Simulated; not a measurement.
# WS2/WSe2 (heterobilayer): band edges against the vacuum level, part 2 of 2

Wanted: ionisation potential and electron affinity of WS2/WSe2 (heterobilayer) from density functionals and G0W0.

Density functionals and G0W0, plane waves, PAW, Coulomb interaction cut off across the vacuum. Known limits of the many-body steps: not at the basis limit; coarse mesh for a sheet; no spin-orbit coupling.

So far. Step 2 (PBE, 9×9×1 mesh): The gap is indirect, with the least direct gap 0.017 eV higher. Step 3 (HSE06, 9×9×1 mesh): The gap stands +0.42 eV against PBE, and the valence top moves to (0.333, 0.333, 0.000).

## 4. G0W0@PBE, 340 bands, 9×9×1 mesh

G0W0 replaces the xc potential by the self-energy, built once from these orbitals. Only a window of levels is corrected, while the sums run over the empty bands that the input names.

This step: G0W0 on PBE, plane waves, PAW.

File input.yaml:

```yaml
crystal:
  lattice:
    - [3.2190022178, 0.0, 0.0]
    - [-1.6095011089, 2.7877376955, 0.0]
    - [0.0, 0.0, 42.2]
  atoms:
    - { symbol: W, position: [0.3333333333, 0.6666666667, 0.4245745955] }
    - { symbol: S, position: [0.6666666667, 0.3333333333, 0.4613509029] }
    - { symbol: S, position: [0.6666666667, 0.3333333333, 0.3877223768] }
    - { symbol: W, position: [0.6666666667, 0.3333333333, 0.5717748791] }
    - { symbol: Se, position: [0.0, 0.0, 0.6122776232] }
    - { symbol: Se, position: [0.0, 0.0, 0.5313146296] }
  periodic: [true, true, false]
kpoints:
  mp_grid: { grid: [9, 9, 1] }
hamiltonian:
  xc: pbe
  pseudopotentials: { kind: paw, paw: { folder: "./paw" } }
scf:
  occupations: { method: fixed }
gw:
  n_empty_bands: 304
  ecut_chi: 50
  qp_bands: [v2, c2]
  qp_kpoints: band_edges
  screening: { model: contour_deformation }
```

Run with:

```sh
$ dft run input.yaml --threads 3 --pin off --max-ram 92160MiB --backend cuda --events-out ev --progress --plain --runs-dir out --devices 1 --max-vram 13GiB
```

Numbers of over 12 decimals in the logs are rounded to 6 here.

What it wrote:

```text
GPUs: using 1 of 1 available (devices: 1).
[...]
GPU FFT provider: cuFFT
GPU libraries: cuBLAS 13.8.2, cuFFT 12.4.0, cuSOLVER 12.3.4
Crystal: 6 atoms, lattice volume = 378.692 Å³
Basis set: ecut = 420 eV, 7521 PW (Γ)
Bands: 44, of which v1, the nominal top of the filled ones, is band 36 counted from 1 (35 counted from 0)
Symmetry: 6 space group operations
[...]
k-points: 12 of 81 (time reversal used)
[...]
1    38     -2.9631   -13.7761    -3.7482   -18.3001  0.7481    -2.1712    -2.1873  root
[...]
11    35     -5.6918   -18.8504     0.6700   -18.2848  0.7482    -5.5875    -5.5873  root
    11    36     -5.0787   -18.3621     0.7391   -17.6792  0.7503    -5.0225    -5.0224  root
    11    37     -4.0349   -15.7692    -3.1839   -19.6910  0.7488    -3.2854    -3.2969  root
    11    38     -3.1127   -15.7439    -3.4930   -19.9567  0.7463    -2.3812    -2.3930  root
[key lines of the parts left out:]
SCF converged after 11 iterations
Free energy (F): -33518.143309 eV
Fermi energy:    -5.062023 eV
```

Run time: 70 s. Hardware: 1 × NVIDIA H100 80GB HBM3 (shared by 6 runs) with 3 threads of AMD EPYC 7R13 (Zen 3), shared host; peak memory 1.9 GiB; 69 s of CPU time.

Numbers from this step:

* bands summed: 340
* plane waves in the screening matrix: 283
* G0W0 gap on the mesh: 1.649 eV
* k of the valence top: 0, 0, 0
* k of the conduction bottom: 0.3333, 0.3333, 0
* starting gap on the mesh: 1.027 eV
* least direct G0W0 gap on the computed points: 1.725 eV

The gap on the mesh goes from 1.03 eV to 1.65 eV, a correction of +0.62 eV. Between the two edge states, bare exchange in place of the xc potential would open the gap by 4.70 eV, and correlation takes back 4.08 eV.

## 5. G0W0@PBE, 770 bands, 9×9×1 mesh

Bands and screening cutoff are moved together, since each hides the error of the other.

input.yaml, as its differences from that of step 4:

```diff
@@ -20,5 +20,6 @@
   occupations: { method: fixed }
+  convergence: { dr2_threshold: 1.0e-10 }
 gw:
-  n_empty_bands: 304
-  ecut_chi: 50
+  n_empty_bands: 734
+  ecut_chi: 90.0
   qp_bands: [v2, c2]
```

What it wrote:

```text
GPUs: using 1 of 1 available (devices: 1).
[...]
GPU FFT provider: cuFFT
GPU libraries: cuBLAS 13.8.2, cuFFT 12.4.0, cuSOLVER 12.3.4
Crystal: 6 atoms, lattice volume = 378.692 Å³
Basis set: ecut = 420 eV, 7521 PW (Γ)
Bands: 44, of which v1, the nominal top of the filled ones, is band 36 counted from 1 (35 counted from 0)
Symmetry: 6 space group operations
[...]
k-points: 12 of 81 (time reversal used)
[...]
1    38     -2.9628   -13.7761    -4.0308   -18.3001  0.7423    -2.4638    -2.4696  root
[...]
11    35     -5.6915   -18.8504     0.3884   -18.2847  0.7427    -5.8692    -5.8687  root
    11    36     -5.0783   -18.3621     0.4629   -17.6792  0.7454    -5.2990    -5.2983  root
    11    37     -4.0345   -15.7691    -3.4763   -19.6910  0.7422    -3.5852    -3.5889  root
    11    38     -3.1124   -15.7440    -3.7927   -19.9567  0.7396    -2.6888    -2.6924  root
[key lines of the parts left out:]
SCF converged after 16 iterations
Free energy (F): -33518.143309 eV
Fermi energy:    -5.061708 eV
```

Elapsed: 3.1 min, on 1 × NVIDIA H100 80GB HBM3 (shared by 6 runs) with 3 threads; peak memory 3.7 GiB; 4.8 min of CPU time.

Numbers from this step:

```
bands summed                                 : 770
plane waves in the screening matrix          : 791
G0W0 gap on the mesh                         : 1.669 eV
k of the valence top                         : 0, 0, 0
k of the conduction bottom                   : 0.3333, 0.3333, 0
starting gap on the mesh                     : 1.027 eV
least direct G0W0 gap on the computed points : 1.709 eV
```

Against the run with 9×9×1 mesh, 304 empty bands, screening to 50 eV, the gap moves by +0.019 eV.

## 6. Edges on one scale

Energies in eV below the vacuum level of the top face. Times are wall times on 1 × NVIDIA H100 80GB HBM3 (shared by 6 runs) with 3 threads of AMD EPYC 7R13 (Zen 3), shared host. The host was busy with other work, so they are no guide to cost.

```
              level   mesh  ionisation potential  electron affinity  difference     time
                PBE  9×9×1                  4.97               3.95        1.03     21 s
              HSE06  9×9×1                  5.38               3.93        1.45     52 s
G0W0@PBE, 340 bands  9×9×1                  4.86               3.21        1.65     70 s
G0W0@PBE, 770 bands  9×9×1                  5.17               3.50        1.67  3.1 min
```

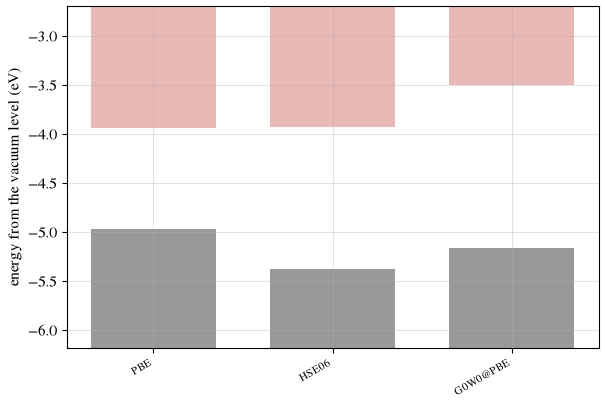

Valence (lower) and conduction (upper) bands against the vacuum level.

## 7. Outcome

```
PBE                                           : IP 4.97 eV, EA 3.95 eV
HSE06                                         : IP 5.38 eV, EA 3.93 eV
G0W0@PBE, 770 bands (short of the band limit) : IP 5.17 eV, EA 3.50 eV
estimated G0W0 limit                          : IP 5.42 eV, EA 3.73 eV
known limits                                  : not at the basis limit; coarse mesh for a sheet; no spin-orbit coupling
```

**Reading.** From 340 to 770 bands the ionisation potential grows by +0.31 eV while the gap changes by +0.02 eV. A line in one over the bands estimates limits of 5.42 eV and 3.73 eV. Against PBE, G0W0 at that limit moves the valence edge by −0.44 eV and the conduction edge by +0.22 eV. The sheet has a dipole: the vacuum levels of its two faces differ (by 0.18 eV in one of the runs), so the bottom face's values shift. Absolute G0W0 levels, the valence edge above all, usually converge more slowly with bands than the gap, and all values hold for this one mesh. The mesh in the plane is coarse for a sheet; gap and any exciton binding can still move on denser ones. The many-body steps are scalar-relativistic: spin-orbit coupling is not in them.

[Paths, hosts, dates, memory and timing lines, banners, echoed tables and standing remarks are left out of the program output.]

[Logs are printed without paths, hosts, clocks, repeated set-up lines and the standing remarks that a program may print on its own settings, such as how far it seeks lower states.]

[Runs of the session that timed out or met a known fault of the program may be left out.]

[Cells called generated may have been cut or substituted from an entry of the Crystallography Open Database or the Materials Project.]

[Hosts, paths, dates, database ids (printed as entryN), source tags and the programs' standing remarks are cut or masked in the printed files.]
